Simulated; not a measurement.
# The pair ClH···Cl₂: a pair, distance and turn, part 2 of 2

A grid of calculations on the pair ClH···Cl₂, to see where the energy is lowest and how it rises around there.

RKS PBE0-D4/def2-TZVPD. Earlier steps stand in the parts before.

**5. Plan of the scan**

- distance Cl3···Cl1: 11 values from 3.212 to 5.812 Å
- turn of Cl1, H2 about its own atom Cl1: 10 values from −180 to 144 °, periodic

Nothing else is relaxed (both partners rigid). Energies count from the two partners far apart, frozen as in the relaxed pair, each in its own basis (no counterpoise correction). Points are written as (first, second).

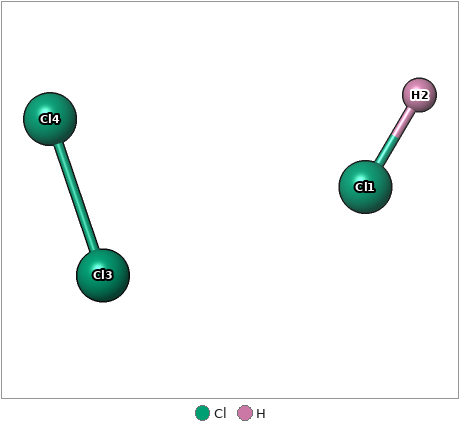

The geometry at (3.316 Å, −144°).

Of the runs on the grid, 3 are shown in the steps below; the others differ only in the two coordinates.

**6. Grid point (3.316 Å, −144°)**

input.yaml reads:

```yaml
crystal:
  periodic: [false, false, false]
  atoms:
    - { symbol: Cl, position_ang: [0.104597, 0.279746, -1.757346] }
    - { symbol: H, position_ang: [0.362773, 1.419787, -2.287586] }
    - { symbol: Cl, position_ang: [-0.259949, -1.062809, 1.252722] }
    - { symbol: Cl, position_ang: [0.098968, 0.705565, 2.069066] }
basis:
  gaussian: { orbitals: def2-TZVPD }
hamiltonian:
  xc: pbe0
  dispersion: d4
output:
  forces: true
```

The run is started by

```
$ dft run input.yaml --threads 1 --pin off --max-ram 2560MiB --backend cpu --events-out ev --progress --plain --runs-dir out
```

The program printed:

```text
Warning: RAYON_NUM_THREADS=1 ignored (pool sized by the plan → 1); use --threads N
Engine: dft, aarch64-unknown-linux-gnu
Functional definition: PBE0
  parameter a = 0.25
  parameter kappa = 0.804
  parameter beta = 0.06672455060314922
  exchange = (1 - a)*pbe_x(kappa = kappa, mu = beta*pi^2/3) + a*exact_x
  correlation = pbe_c(beta = beta)
975 factors; their error is unknown
mean field evaluation 1: about -37571.8627 eV, gradient 1.2e1 eV
mean field evaluation 2: about -37572.0108 eV, gradient 9.9e0 eV
mean field evaluation 4: about -37572.1945 eV, gradient 4.6e-1 eV
mean field evaluation 8: about -37572.2771 eV, gradient 1.2e-1 eV
mean field evaluation 16: about -37572.2771 eV, gradient 3.8e-5 eV
mean field -37572.27712651 eV, -1380.7557169952 hartree, gradient 3.8e-5 eV, S^2 0.000000; 0 other end points of the search recorded, 0 dependent functions left out
the calculation of the forces begins
reference -37572.27717805 eV, -1380.7557188892 hartree; 26, 26 occupied and 121, 121 virtual orbitals, 975 factors
Total energy: -37572.34406348 eV, -1380.7581768833 hartree
Atom 0 at     0.104597     0.279746    -1.757346 Å, force     0.050106     0.215756    -0.149449 eV/Å
Atom 1 at     0.362773     1.419787    -2.287586 Å, force    -0.026417    -0.121825     0.010428 eV/Å
Atom 2 at    -0.259949    -1.062809     1.252722 Å, force    -0.014769    -0.046914     0.185260 eV/Å
Atom 3 at     0.098968     0.705565     2.069066 Å, force    -0.008921    -0.047017    -0.046239 eV/Å
Dipole moment:     0.047464     0.209563    -0.097687 e Å
```

Wall time 4.3 s (1 thread of Arm Neoverse V2, shared host); peak memory 0.29 GiB.

That is −0.36 kJ/mol from the zero.

**7. The run at (5.812 Å, −108°)**

input.yaml reads:

```yaml
crystal:
  periodic: [false, false, false]
  atoms:
    - { symbol: Cl, position_ang: [0.378996, 1.290305, -4.023067] }
    - { symbol: H, position_ang: [0.636648, 2.521011, -3.765227] }
    - { symbol: Cl, position_ang: [-0.259949, -1.062809, 1.252722] }
    - { symbol: Cl, position_ang: [0.098968, 0.705565, 2.069066] }
basis:
  gaussian: { orbitals: def2-TZVPD }
hamiltonian:
  xc: pbe0
  dispersion: d4
output:
  forces: true
```

The run is started by

```
$ dft run input.yaml --threads 1 --pin off --max-ram 2560MiB --backend cpu --events-out ev --progress --plain --runs-dir out
```

The program printed:

```text
Warning: RAYON_NUM_THREADS=1 ignored (pool sized by the plan → 1); use --threads N
Engine: dft, aarch64-unknown-linux-gnu
Functional definition: PBE0
  parameter a = 0.25
  parameter kappa = 0.804
  parameter beta = 0.06672455060314922
  exchange = (1 - a)*pbe_x(kappa = kappa, mu = beta*pi^2/3) + a*exact_x
  correlation = pbe_c(beta = beta)
975 factors; their error is unknown
mean field evaluation 1: about -37571.8936 eV, gradient 1.2e1 eV
mean field evaluation 2: about -37572.0419 eV, gradient 9.9e0 eV
mean field evaluation 4: about -37572.2253 eV, gradient 4.2e-1 eV
mean field evaluation 8: about -37572.3109 eV, gradient 2.9e-2 eV
mean field -37572.31087875 eV, -1380.7569573672 hartree, gradient 3.6e-5 eV, S^2 0.000000; 0 other end points of the search recorded, 0 dependent functions left out
the calculation of the forces begins
reference -37572.31093840 eV, -1380.7569595590 hartree; 26, 26 occupied and 121, 121 virtual orbitals, 975 factors
Total energy: -37572.34413088 eV, -1380.7581793603 hartree
Atom 0 at     0.378996     1.290305    -4.023067 Å, force     0.026410     0.126555     0.029850 eV/Å
Atom 1 at     0.636648     2.521011    -3.765227 Å, force    -0.026972    -0.128642    -0.025350 eV/Å
Atom 2 at    -0.259949    -1.062809     1.252722 Å, force     0.002498     0.011735     0.000829 eV/Å
Atom 3 at     0.098968     0.705565     2.069066 Å, force    -0.001936    -0.009648    -0.005328 eV/Å
Dipole moment:     0.046265     0.220654     0.043449 e Å
```

It took 3.5 s on 1 thread of Arm Neoverse V2, shared host; peak memory 0.27 GiB.

Energy on the map's scale: −0.37 kJ/mol.

**8. Point (3.933 Å, 0°)**

input.yaml reads:

```yaml
crystal:
  periodic: [false, false, false]
  atoms:
    - { symbol: Cl, position_ang: [0.172427, 0.529551, -2.317422] }
    - { symbol: H, position_ang: [0.012333, -0.084366, -1.201636] }
    - { symbol: Cl, position_ang: [-0.259949, -1.062809, 1.252722] }
    - { symbol: Cl, position_ang: [0.098968, 0.705565, 2.069066] }
basis:
  gaussian: { orbitals: def2-TZVPD }
hamiltonian:
  xc: pbe0
  dispersion: d4
output:
  forces: true
```

The run is started by

```
$ dft run input.yaml --threads 1 --pin off --max-ram 2560MiB --backend cpu --events-out ev --progress --plain --runs-dir out
```

The program printed:

```text
Warning: RAYON_NUM_THREADS=1 ignored (pool sized by the plan → 1); use --threads N
Engine: dft, aarch64-unknown-linux-gnu
Functional definition: PBE0
  parameter a = 0.25
  parameter kappa = 0.804
  parameter beta = 0.06672455060314922
  exchange = (1 - a)*pbe_x(kappa = kappa, mu = beta*pi^2/3) + a*exact_x
  correlation = pbe_c(beta = beta)
975 factors; their error is unknown
mean field evaluation 1: about -37571.9174 eV, gradient 1.2e1 eV
mean field evaluation 2: about -37572.0490 eV, gradient 1.1e1 eV
mean field evaluation 4: about -37572.2668 eV, gradient 8.1e-1 eV
mean field evaluation 8: about -37572.3524 eV, gradient 1.1e-1 eV
mean field -37572.35238883 eV, -1380.7584828342 hartree, gradient 3.7e-5 eV, S^2 0.000000; 0 other end points of the search recorded, 0 dependent functions left out
the calculation of the forces begins
reference -37572.35244128 eV, -1380.7584847619 hartree; 26, 26 occupied and 121, 121 virtual orbitals, 975 factors
Total energy: -37572.41161123 eV, -1380.7606592173 hartree
Atom 0 at     0.172427     0.529551    -2.317422 Å, force    -0.005054    -0.019169     0.036984 eV/Å
Atom 1 at     0.012333    -0.084366    -1.201636 Å, force     0.002621     0.010644    -0.013199 eV/Å
Atom 2 at    -0.259949    -1.062809     1.252722 Å, force     0.001862     0.005969    -0.022892 eV/Å
Atom 3 at     0.098968     0.705565     2.069066 Å, force     0.000571     0.002555    -0.000893 eV/Å
Dipole moment:    -0.031003    -0.109152     0.298490 e Å
```

Run time: 4 s. Hardware: 1 thread of Arm Neoverse V2, shared host; peak memory 0.28 GiB.

Energy on the map's scale: −6.9 kJ/mol.

**9. The map**

110 points were computed. Energies in kJ/mol, from the two partners far apart, frozen as in the relaxed pair, each in its own basis (no counterpoise correction):

```tsv
turn of Cl1, H2 about its own atom Cl1 (°) ↓, distance Cl3···Cl1 (Å) →	3.212	3.316	3.486	3.694	3.933	4.198	4.484	4.791	5.115	5.456	5.812
144	1.9	−0.2	−2.1	−2.9	−2.9	−2.4	−1.9	−1.3	−0.9	−0.6	−0.4
108	5.7	2.6	−0.4	−2.0	−2.4	−2.1	−1.7	−1.2	−0.8	−0.5	−0.3
72	5.9	2.7	−0.4	−2.0	−2.5	−2.2	−1.7	−1.2	−0.8	−0.5	−0.3
36	8.3	3.5	−1.0	−3.3	−3.9	−3.4	−2.7	−1.9	−1.3	−0.9	−0.6
0	9.2	2.2	−4.1	−6.7	−6.9	−5.9	−4.5	−3.3	−2.3	−1.6	−1.1
−36	11.8	5.4	−0.7	−4.0	−5.0	−4.7	−3.8	−2.9	−2.1	−1.5	−1.1
−72	4.0	0.7	−2.3	−3.7	−3.9	−3.4	−2.6	−1.9	−1.3	−0.9	−0.6
−108	5.0	1.9	−1.0	−2.5	−2.7	−2.4	−1.8	−1.3	−0.9	−0.6	−0.4
−144	1.7	−0.4	−2.2	−3.0	−2.9	−2.4	−1.8	−1.3	−0.8	−0.5	−0.3
−180	−1.0	−2.4	−3.4	−3.6	−3.3	−2.6	−1.9	−1.3	−0.9	−0.6	−0.4
```

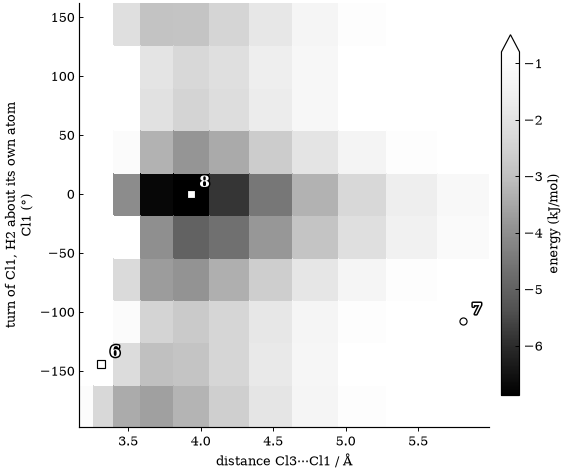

The map; numbers mark the steps of this session that print a point's run. Drawn: one coloured cell a grid point, one colour for all values above the top of the scale.

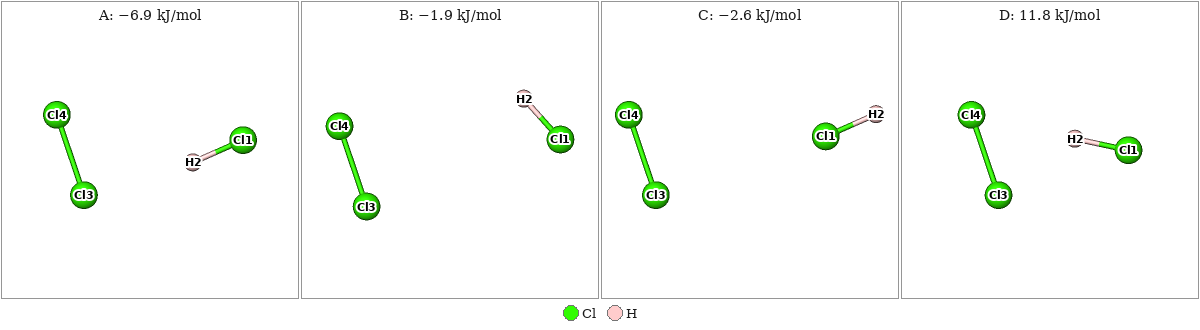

Structures on the grid, at one scale: A at (3.933 Å, 0°); B at (4.791 Å, −72°); C at (4.198 Å, −180°); D at (3.212 Å, −36°).

On the same grid, dipole moment (D):

| turn of Cl1, H2 about its own atom Cl1 (°) ↓, distance Cl3···Cl1 (Å) → | 3.212 | 3.316 | 3.486 | 3.694 | 3.933 | 4.198 | 4.484 | 4.791 | 5.115 | 5.456 | 5.812 |
| --- | --- | --- | --- | --- | --- | --- | --- | --- | --- | --- | --- |
| 144 | 1.11 | 1.12 | 1.12 | 1.13 | 1.13 | 1.13 | 1.13 | 1.13 | 1.13 | 1.13 | 1.13 |
| 108 | 1.18 | 1.18 | 1.17 | 1.16 | 1.16 | 1.15 | 1.14 | 1.14 | 1.13 | 1.13 | 1.13 |
| 72 | 1.03 | 1.03 | 1.04 | 1.05 | 1.05 | 1.06 | 1.07 | 1.08 | 1.08 | 1.09 | 1.09 |
| 36 | 1.16 | 1.15 | 1.13 | 1.12 | 1.11 | 1.10 | 1.10 | 1.10 | 1.11 | 1.11 | 1.11 |
| 0 | 2.22 | 2.07 | 1.87 | 1.68 | 1.53 | 1.43 | 1.35 | 1.29 | 1.26 | 1.23 | 1.21 |
| −36 | 1.68 | 1.62 | 1.53 | 1.45 | 1.38 | 1.33 | 1.28 | 1.25 | 1.22 | 1.20 | 1.19 |
| −72 | 1.07 | 1.06 | 1.06 | 1.06 | 1.06 | 1.07 | 1.07 | 1.08 | 1.09 | 1.09 | 1.10 |
| −108 | 1.01 | 1.02 | 1.03 | 1.05 | 1.06 | 1.07 | 1.08 | 1.09 | 1.09 | 1.10 | 1.10 |
| −144 | 1.13 | 1.13 | 1.14 | 1.14 | 1.14 | 1.14 | 1.14 | 1.14 | 1.14 | 1.13 | 1.13 |
| −180 | 1.06 | 1.07 | 1.09 | 1.10 | 1.11 | 1.12 | 1.12 | 1.13 | 1.13 | 1.13 | 1.13 |

**10. Summary of results**

This closing draws on all 2 parts.

| quantity | value |
| --- | --- |
| lowest point | (3.933 Å, 0°), −6.9 kJ/mol |
| highest computed point | (3.212 Å, −36°), 18.7 kJ/mol above the lowest |
| dipole moment (D) | 1.01 at (3.212 Å, −108°) to 2.22 at (3.212 Å, 0°); 1.53 at the lowest point |
| time for the whole task | 7.9 min on 1 thread, shared host |

The lowest computed point is at (3.933 Å, 0°), −6.9 kJ/mol from the two partners far apart, frozen as in the relaxed pair, each in its own basis (no counterpoise correction). The grid is coarse, so the lowest point of the scanned range may lie between grid points; coordinates that were held can hide deeper minima. The highest computed point, (3.212 Å, −36°), lies 18.7 kJ/mol above the lowest. No counterpoise correction was made, so wells between separate parts tend to come out somewhat too deep.
